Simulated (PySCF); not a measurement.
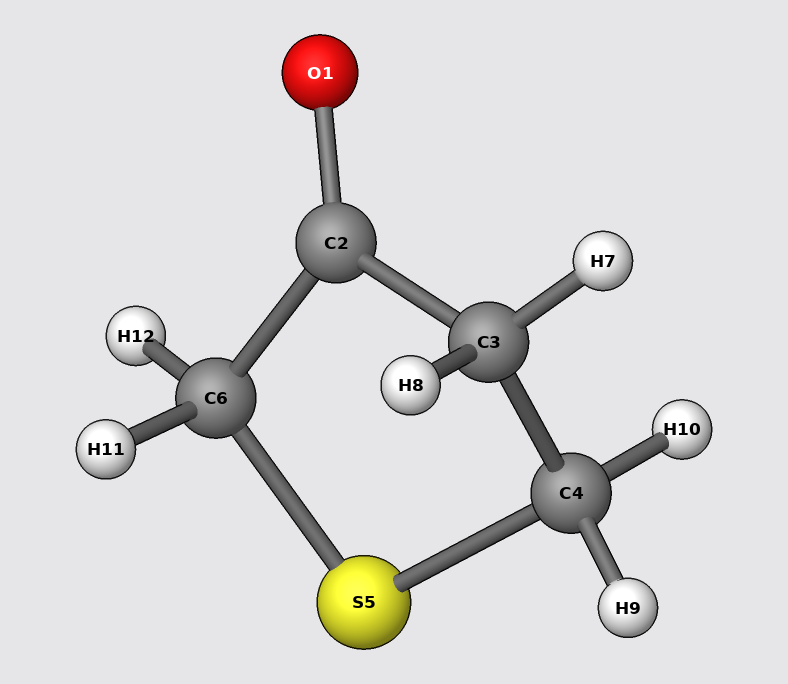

The questions are on isotropic NMR shieldings of the H atoms. Geometry: a frame of a GFN2-xTB molecular-dynamics simulation, not a minimum. Properties computed with GIAO PBE0/pcSseg-1 NMR shielding, non-relativistic, gas phase (PySCF 2.14.0).

List the isotropic NMR shieldings of the H atoms.

| atom | σ (ppm) |
| --- | --- |
| H7 | 30.02 |
| H8 | 29.35 |
| H9 | 29.33 |
| H10 | 28.20 |
| H11 | 26.06 |
| H12 | 28.22 |

Timing: the PBE0/pcSseg-1 NMR shielding run behind this (12 atoms in its input) took 35 s of wall time on one thread (processor not recorded).
